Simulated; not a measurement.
# Single-point calculation, with input and output: GeHCl

- system: GeHCl
- method: B2PLYP/def2-TZVP, RKS

The geometry was optimised with r2SCAN/def2-SVP.

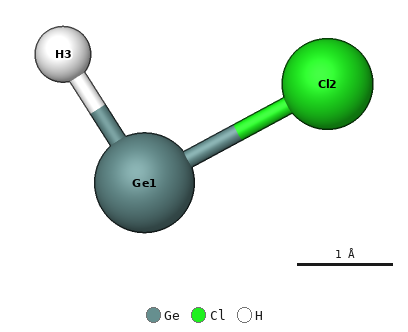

The input geometry (ball-and-stick view, seen on its broad side; atoms are numbered from 1 in the order of the input). Sticks mark near contacts.

**The input**
```yaml
crystal:
  periodic: [false, false, false]
  atoms:
    - symbol: Ge
      position_ang: [-0.047059, -0.131364, 0.890791]
    - symbol: Cl
      position_ang: [1.289184, -1.858226, 0.659308]
    - symbol: H
      position_ang: [1.119476, 0.850790, 1.380601]
basis:
  gaussian:
    orbitals: def2-TZVP
hamiltonian:
  xc: {name: B2PLYP}
correlation:
  frozen_orbitals: {Cl: 5, Ge: 9, H: 0}
```

Hardware: 1 thread of Arm Neoverse V2, 24 GiB of memory available, shared host.

Launch command:
```bash
dft run run.yaml --threads 1 --pin off --max-ram 3480MiB --events-out events.jsonl --progress --plain --runs-dir runs
```

**Output**
```
Functional definition: B2PLYP
  name "B2PLYP"
  parameter a = 0.53
  parameter c = 0.27
  exchange = (1 - a)*b88_x + a*exact_x
  correlation = (1 - c)*lyp_c + c*(mp2_os + mp2_ss)
588 factors; integrals over basis functions are off by at most 7.4e-4 eV
mean field evaluation 1: about -69039.7797 eV, gradient 1.6e1 eV
mean field evaluation 2: about -69039.8404 eV, gradient 1.6e1 eV
mean field evaluation 4: about -69040.5099 eV, gradient 1.1e0 eV
mean field evaluation 8: about -69040.5142 eV, gradient 3.3e-2 eV
mean field evaluation 16: about -69040.5142 eV, gradient 3.9e-5 eV
mean field -69040.51424070 eV, -2537.1921010043 hartree, gradient 9.6e-6 eV, S^2 0.000000; 0 other end points of the search recorded, 0 dependent functions left out
14 core orbitals not correlated: weight in the atoms' cores, before any rotation towards them, 1.000 or more for the frozen orbitals, at most 0.000 for the correlated occupied ones
reference -69040.51436584 eV, -2537.1921056033 hartree; 11, 11 occupied and 66, 66 virtual orbitals, 588 factors
second order -13.73226853 eV of doubles, -0.00000000 eV of singles
Total energy: -69044.22207835 eV, -2537.3283615246 hartree
```

**Summary**

| quantity | value |
| --- | --- |
| outcome | converged |
| total energy | −2537.328362 hartree |
| SCF energy | −2537.192106 hartree |
| basis functions | 91 |
| SCF solution under orbital rotations | stable |
| wall time | 2.2 s |
| peak memory | 0.13 GiB |
